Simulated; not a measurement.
# Layer-resolved density of states of Mg/Au(110)

The density of states of Mg/Au(110), projected onto the atoms of each layer (PBE-D3(BJ), 4 × 5 k-points in the plane). Symbols along the top name the layers, the dashed line is the Fermi level. The brightest or darkest 1 % of values share one colour.

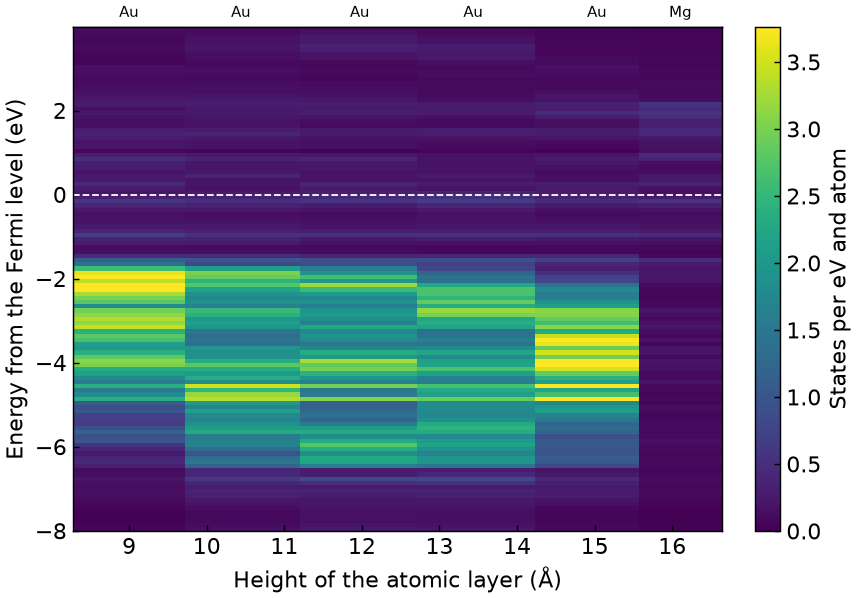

Within 1 eV of the Fermi level the Au layer at 9.0 Å has the most states, 0.32 per eV and atom, and several layers, among them the Au one at 15.0 Å, the fewest, 0.24. There is one Mg atom to 23.5 Å² of surface. Mg sits on the upper face alone, in hollows; whether it would rather sit elsewhere isn't told here. The lower face is bare. Spin–orbit coupling is left out.

Unless a measurement is named, the values are calculated.

Run time: 5.7 min on 4 threads of Intel Xeon Platinum 8259CL at 2.50GHz (Skylake/Cascade Lake), shared host (relaxation of atoms and DOS, PBE-D3(BJ), MgAu10, 22 atoms, k-mesh 4×5×1, cutoff 420 eV).
